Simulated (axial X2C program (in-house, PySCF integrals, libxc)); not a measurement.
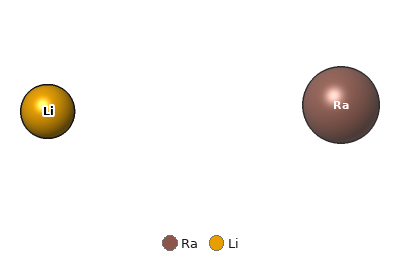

*The molecule at the reference distance of 3.883 Å.*

# RaLi: relativistic diatomic calculation

- system: RaLi, single determinant with Ω = 1/2.
- method: r2SCAN, two-component X2C with atomic mean-field Coulomb and Gaunt terms, Ra dyall-cv3z, Li dyall-cv3z (cores contracted) (axial X2C program (in-house, PySCF integrals, libxc))

### Input file
```
{"zs": [88, 3], "q": 0, "bas": ["dyall-cv3z", "dyall-cv3z"], "levels": ["PBE0", "HF", "r2SCAN"], "cc": true, "r0": 3.34, "thr": -2.0, "nmax": 90, "npts": 10, "nst": 2, "ntry": 6}
```

The line is the task of a batch: nuclear charges, charge, bases, the levels to run, a first guess of the distance and further settings. This report covers r2SCAN with spin-orbit coupling. The log is that of the reference distance 3.883 Å.

Launched within a batch (the task file carries these settings):
```bash
python <driver script> task.json out
```

### Output
```
two-component X2C + atomic mean field  r2SCAN
basis functions 220  fitting functions 1124  grid points 5091
iter        total energy     max residual
   1     -25006.805835330     4.76e-01
   2     -25006.810528560     6.81e-03
   3     -25006.810690999     3.89e-02
   4     -25006.810843577     2.23e-03
   5     -25006.810860424     1.43e-03
   6     -25006.810873536     3.46e-03
   7     -25006.810878604     9.63e-04
   8     -25006.810880521     1.47e-04
   9     -25006.810881215     2.99e-04
  10     -25006.810881318     1.21e-04
  11     -25006.810881343     1.18e-05
  12     -25006.810881345     1.24e-05
converged
one-electron -34061.88280274  Coulomb 9494.76425011  exact exchange 0.00000000  xc functional -449.64930202  nuclear repulsion 35.97805400  atomic mean-field constant -26.02108069
```

### The points of the curve

| R (Å) | E (hartree) | dipole (D; origin at the first atom, positive when the second is positive) | highest filled (eV) | lowest empty (eV) |
| --- | --- | --- | --- | --- |
| 3.378 | −25006.806417 | −1.30 | −2.65 | −1.72 |
| 3.534 | −25006.808988 | −1.29 | −2.69 | −1.72 |
| 3.650 | −25006.810114 | −1.28 | −2.71 | −1.73 |
| 3.767 | −25006.810703 | −1.26 | −2.74 | −1.75 |
| 3.883 | −25006.810881 | −1.23 | −2.77 | −1.77 |
| 4.019 | −25006.810705 | −1.18 | −2.81 | −1.80 |
| 4.155 | −25006.810219 | −1.11 | −2.84 | −1.82 |
| 4.330 | −25006.809316 | −1.01 | −2.88 | −1.85 |
| 4.543 | −25006.807975 | −0.88 | −2.93 | −1.87 |
| 4.854 | −25006.805906 | −0.72 | −2.99 | −1.89 |

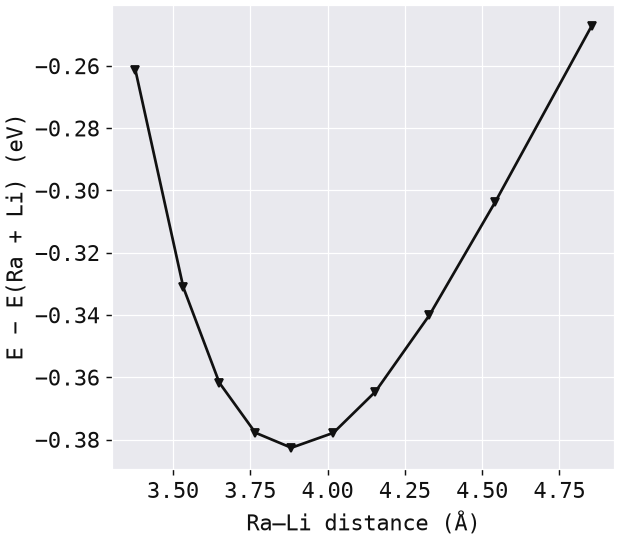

*Energy at 10 bond lengths, for one set of occupations held fixed; the line joins the points.*

A polynomial of degree 6 through 9 points gives rₑ = 3.886 Å, ωₑ = 157.3 cm⁻¹, ωₑxₑ = 1.7 cm⁻¹ and Bₑ = 0.1641 cm⁻¹. The minimum lies 0.38 eV below Ra + Li, each computed as one determinant at the same level.

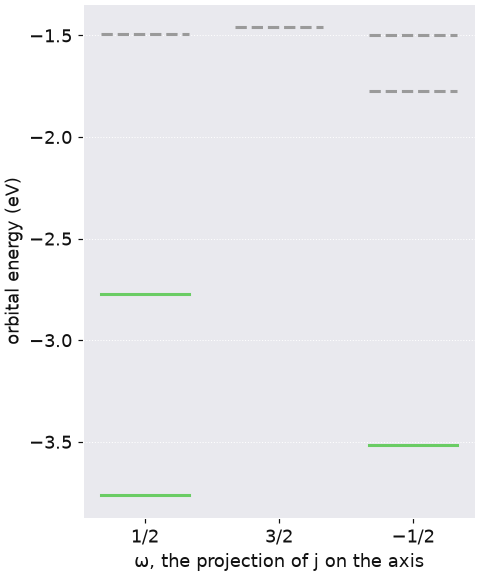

*Orbital energies near the frontier at 3.88 Å, filled (solid) and empty (dashed).*

The highest filled spinor (1/2; 38 % Li s, 22 % Ra p) lies at −2.77 eV, the lowest empty one (−1/2; 36 % Ra p, 25 % Li s) at −1.77 eV.

### Key numbers

- outcome: converged
- bond length rₑ: 3.886 Å
- ωₑ: 157.3 cm⁻¹
- energy at the minimum: −25006.81088 hartree
- depth below the fragments: 0.38 eV
- hardware: 1 thread of Arm Neoverse V1, 24 GiB of memory available, shared host
- wall time: 11 s
- peak memory: 0.76 GiB
